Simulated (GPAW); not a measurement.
## Property calculation, with input and output: C₂HF₂O (charge −1)

- system: C₂HF₂O, charge −1
- method: r2SCAN/plane waves, scalar-relativistic datasets (GPAW 26.7.0)

The geometry comes from this level: GFN2-xTB.

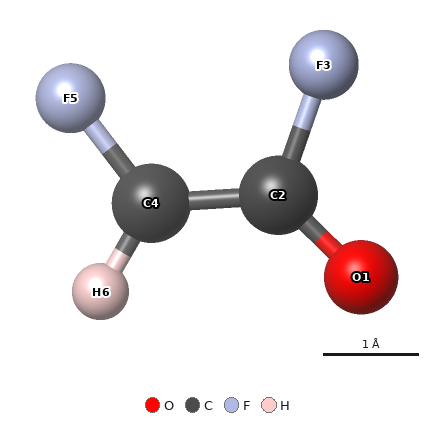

*The structure (ball-and-stick view, seen on its broad side; atoms are numbered from 1 in the order of the input).*

Bond lengths as drawn: C–C 1.34 Å, C–F 1.40 to 1.46 Å, C–H 1.08 Å and C–O 1.23 Å.

Input file (C2HF2O_sp.py)
```python
from ase.io import read
from gpaw import GPAW, PW

# Atomic positions
mol = read('C2HF2O.xyz')
mol.center(vacuum=5.5)

# GPAW settings
calc = GPAW(mode=PW(500),
            xc='MGGA_X_R2SCAN+MGGA_C_R2SCAN',
            charge=-1,
            mixer={'name': 'pulay', 'beta': 0.1, 'nmaxold': 5, 'weight': 1.0},
            maxiter=100,
            symmetry='off',
            txt='C2HF2O.txt')
mol.calc = calc

energy = mol.get_potential_energy()
print(f'Energy                  {energy:.5f} eV')
forces = mol.get_forces()
print('Forces (eV/Ang)')
for symbol, f in zip(mol.symbols, forces):
    print(f'{symbol:2} {f[0]:9.4f} {f[1]:9.4f} {f[2]:9.4f}')
homo, lumo = calc.get_homo_lumo()
print(f'HOMO = {homo:.3f} eV')
print(f'LUMO                    {lumo:.3f} eV')
print(f'Gap = {lumo - homo:.3f} eV')
```

File C2HF2O.xyz
```
6

O     -0.978410    -1.518090    -0.116880
C     -0.439460    -0.429220    -0.292730
F     -0.804870     0.254980    -1.526510
C      0.439290     0.263690     0.452120
F      0.956360     1.508470     0.089180
H      0.827080    -0.079820     1.394820
```

Launched with:
```bash
python3 -u C2HF2O_sp.py | tee C2HF2O_sp.out
```

Output
```
Energy                  -41.57620 eV
Forces (eV/Ang)
O    -0.1449   -0.4320    0.1853
C    -0.4428   -0.1588   -0.5568
F     0.2636    0.1450    0.1534
C     0.5559    0.4739    0.4621
F    -0.1345    0.1666   -0.0207
H     0.0172   -0.0885    0.1049
HOMO = 1.048 eV
LUMO                    2.135 eV
Gap = 1.088 eV
```

Results in brief

| quantity | value |
| --- | --- |
| outcome | converged |
| energy relative to the program's reference atoms | −41.5762 eV |
| largest force | 0.864 eV/Å |
| hardware | 1 thread of Intel Xeon @ 2.60GHz (Ice Lake), 24 GiB of memory available, shared host |
| wall time | 99 s |
| peak memory | 0.86 GiB |
